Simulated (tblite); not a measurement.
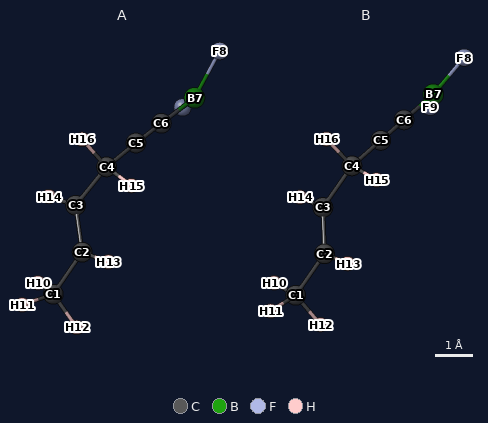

Two geometries of C6H7BF2, drawn at one scale. One is the start of a relaxation, the other its converged end. Style: ball-and-stick. Shown from a free direction.

Computed with tblite 0.8.0, GFN2-xTB geometry optimisation, gas phase. 

> Which geometry has the lower energy?

Structure B is the relaxed one. The energy falls by 23.0 kcal/mol in 53 geometry steps. The largest move after the best rigid fit is that of H10, 0.24 Å. Largest moves by element: H 0.24 Å, F 0.19 Å, B 0.17 Å, C 0.11 Å. Near-neighbour distances that change, for instance: B7–F8 1.466 → 1.321 Å, B7–F9 1.442 → 1.321 Å, C6–B7 1.555 → 1.507 Å, C1–H11 1.138 → 1.090 Å. Bond angles that change, for instance: C2–C3–C4 116.0° → 124.0°, C4–C3–H14 122.6° → 115.3°, C6–B7–F9 116.7° → 122.7°.

Cost: the GFN2-xTB geometry optimisation behind this (16 atoms in its input) needed 0.32 s on one thread of Arm Neoverse V1, with a peak memory of 0.18 GiB. The host was shared, so the time is rough.
